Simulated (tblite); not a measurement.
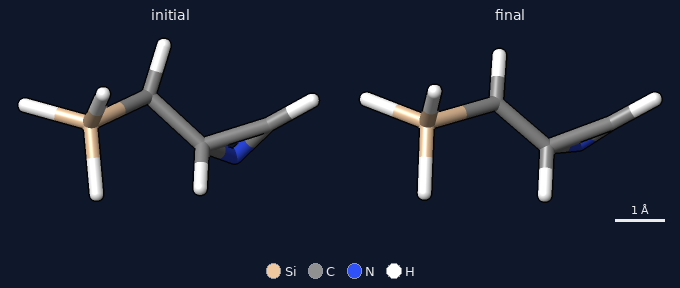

The structure of C₃H₆NSi (multiplicity 2) before (left) and after (right) a relaxation, at one scale.

Style: stick. Shown at a tilt.

Theory: GFN2-xTB geometry optimisation, gas phase (tblite). 

**What changed between the two?**

Over 46 geometry steps the energy falls by 18.1 kcal/mol. The largest moves after the best rigid fit, 0.36 Å, are those of C and H atoms. By element the largest moves are C 0.36 Å, H 0.35 Å, N 0.30 Å, Si 0.11 Å. Some distances before and after: C–N 1.424 → 1.540 Å, C–C 1.515 → 1.425 Å, C–N 1.295 → 1.244 Å, C–H 1.113 → 1.084 Å. Bond angles that change, for instance: Si–C–C 108.0° → 124.2°, N–C–H 152.7° → 144.8°, C–C–N 61.4° → 68.3°. The run took 0.16 s on 1 thread of Arm Neoverse V2, on a shared host.
